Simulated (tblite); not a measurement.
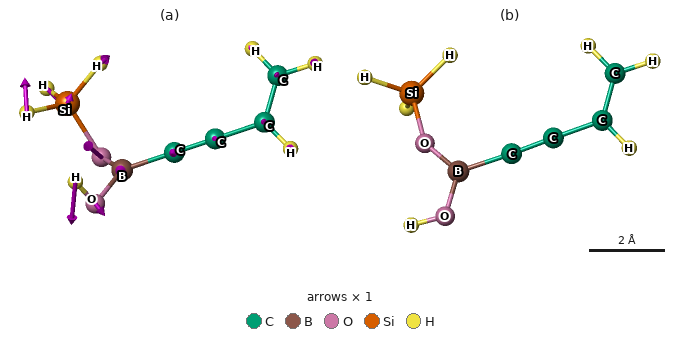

The structure of C4H7BO2Si before (left) and after (right) a relaxation, at one scale. The purple arrows give the displacements, at their true length.

A ball-and-stick model, seen from a free direction.

Computed with GFN2-xTB geometry optimisation, gas phase in tblite 0.8.0. 

Describe what moved and what it gained.

Answer. After 135 geometry steps the energy has fallen by 145.9 kJ/mol. The atom that moves furthest after the best rigid fit is an H atom (1.37 Å). Largest moves by element: H 1.37 Å, O 1.23 Å, B 0.45 Å, Si 0.31 Å, C 0.26 Å. Some distances before and after: B–O 1.470 → 1.350 Å, O–Si 1.726 → 1.609 Å, C–C 1.450 → 1.410 Å, H–O 0.987 → 0.958 Å. Among the angles between lasting bonds that change: B–O–Si 106.8° → 149.5°, B–O–H 104.8° → 114.6°, O–Si–H 109.7° → 103.6°. Among other motions, groups turn about B–O by about 90°, B–O by about 90°, O–Si by about 75°.

Cost: the GFN2-xTB geometry optimisation behind this (15 atoms in its input) took 1.5 s of wall time on one thread of Arm Neoverse N1, with a peak memory of 0.18 GiB. The host was shared, so the time is rough.
